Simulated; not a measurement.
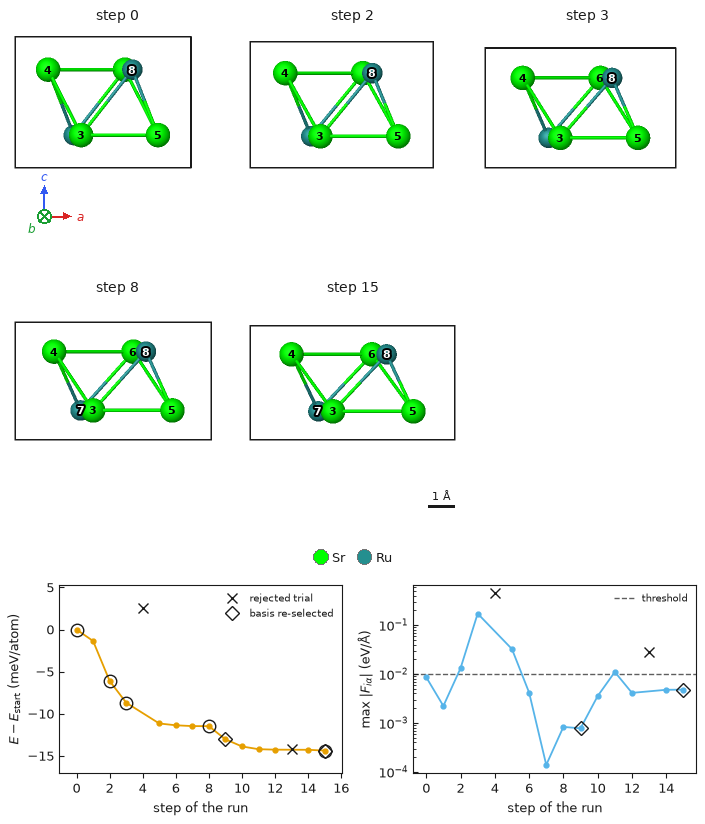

Frames of a relaxation of crystalline Sr3Ru (built on the Ni3Sn (D0_19)_194 type), marked on the history of the run. A ball-and-stick model of the cell of the calculation, seen along the b axis.

Case: Ni3Sn (D0_19) type (P6_3/mmc, No. 194).

All numbers below come from an electronic-structure code, DFT PBE, scalar-relativistic, plane waves, PAW.

The input:
```yaml
crystal:
  lattice:
    - [7.8164412285, 0.0, 0.0]
    - [-3.9082206143, 6.7692366711, 0.0]
    - [0.0, 0.0, 5.0399563736]
  atoms:
    - { symbol: Sr, position: [0.8122340555, 0.6244681111, 0.25] }
    - { symbol: Sr, position: [0.1877659445, 0.8122340555, 0.75] }
    - { symbol: Sr, position: [0.3755318889, 0.1877659445, 0.25] }
    - { symbol: Sr, position: [0.1877659445, 0.3755318889, 0.75] }
    - { symbol: Sr, position: [0.8122340555, 0.1877659445, 0.25] }
    - { symbol: Sr, position: [0.6244681111, 0.8122340555, 0.75] }
    - { symbol: Ru, position: [0.3333333333, 0.6666666667, 0.25] }
    - { symbol: Ru, position: [0.6666666667, 0.3333333333, 0.75] }
basis:
  ecutwfc: 420
kpoints:
  mp_grid: { grid: [6, 6, 8] }
hamiltonian:
  xc: pbe
scf:
  occupations: { method: gaussian, width: 0.1 }
output:
  forces: true
  stress: true
  eigenvalues: true
relax:
  adjacent_minimum: "off"
  f_tol: 0.01
  max_steps: 80
  cell: { stress_tol: 0.05 }
```

Command:
```bash
dft run input.yaml --threads 1 --pin off --max-ram 2560MiB --backend cpu --events-out ev --progress --plain --runs-dir out
```

### Describe the path.

The largest moves relative to the cell, 0.23 Å, are those of Sr1, Sr2, Sr3, Sr4, Sr5 and Sr6. Sr3 goes along [2 1 0]. Ru stays in place. The volume changes by +18.0 %, with a = b 7.816 → 9.100 Å (+16.4 %), c 5.040 → 4.386 Å (−13.0 %). Near-neighbour distances that change, for instance: Sr1–Sr2 3.579 → 3.872 Å, Sr1–Ru8 3.199 → 3.011 Å, Sr1–Sr3 3.413 → 3.573 Å. Among the angles between lasting bonds that change: Sr2–Ru7–Sr2 103.9° → 93.5°, Sr2–Ru7–Sr4 64.5° → 72.8°, Sr2–Ru7–Sr4 144.1° → 139.9°. The space group stays P6_3/mmc (No. 194). The energy falls by 14.4 meV per atom in 11 accepted moves (15 points after the start). Largest force component: 0.0086 eV/Å at the start, 0.0048 eV/Å at the end. The pressure goes from 0.31 to 0.00 GPa. The line search rejected the trial steps at points 4, 13 of the run, counted from 0. At 2 points the geometry stayed and the basis and grid were re-selected for the new cell (energy shift of 1.6 meV per atom at most each time). Energy changes below include the shifts from bases selected anew. From step 0 to 2: Sr atoms move most (0.06 Å), volume +4.7 %, energy −6.1 meV per atom. From step 2 to 3: Sr atoms move most (0.08 Å), volume +2.6 %, energy −2.6 meV per atom. From step 3 to 8: Sr atoms move most (0.02 Å), volume +4.2 %, energy −2.8 meV per atom. From step 8 to 15: Sr atoms move most (0.06 Å), volume +5.4 %, energy −2.9 meV per atom.

| step | E − E(0), meV/atom | largest force component, eV/Å | pressure, GPa | volume, Å³/atom | note |
| --- | --- | --- | --- | --- | --- |
| 0 | 0.00 | 0.0086 | 0.31 | 33.334 |  |
| 1 | -1.35 | 0.0022 | 0.08 | 33.782 |  |
| 2 | -6.09 | 0.0131 | -0.09 | 34.912 |  |
| 3 | -8.68 | 0.1716 | 0.55 | 35.807 |  |
| 4 | 2.61 | 0.4456 | -0.06 | 37.165 | rejected |
| 5 | -11.15 | 0.0324 | 0.06 | 36.655 |  |
| 6 | -11.36 | 0.0042 | -0.04 | 37.081 |  |
| 7 | -11.46 | 0.0001 | 0.00 | 37.172 |  |
| 8 | -11.47 | 0.0008 | 0.00 | 37.301 |  |
| 9 | -13.03 | 0.0008 | 0.10 | 37.301 | same geometry, new basis |
| 10 | -13.87 | 0.0035 | 0.09 | 38.099 |  |
| 11 | -14.20 | 0.0110 | 0.08 | 39.431 |  |
| 12 | -14.26 | 0.0041 | -0.02 | 39.445 |  |
| 13 | -14.23 | 0.0288 | 0.02 | 39.273 | rejected |
| 14 | -14.27 | 0.0048 | 0.00 | 39.320 |  |
| 15 | -14.37 | 0.0048 | 0.00 | 39.320 | same geometry, new basis |

Timing: the PBE cell relaxation behind this (8 atoms in its input) took 10 min on one thread of Arm Neoverse V1, with a peak memory of 0.75 GiB. The host was shared, and the program was a development build.
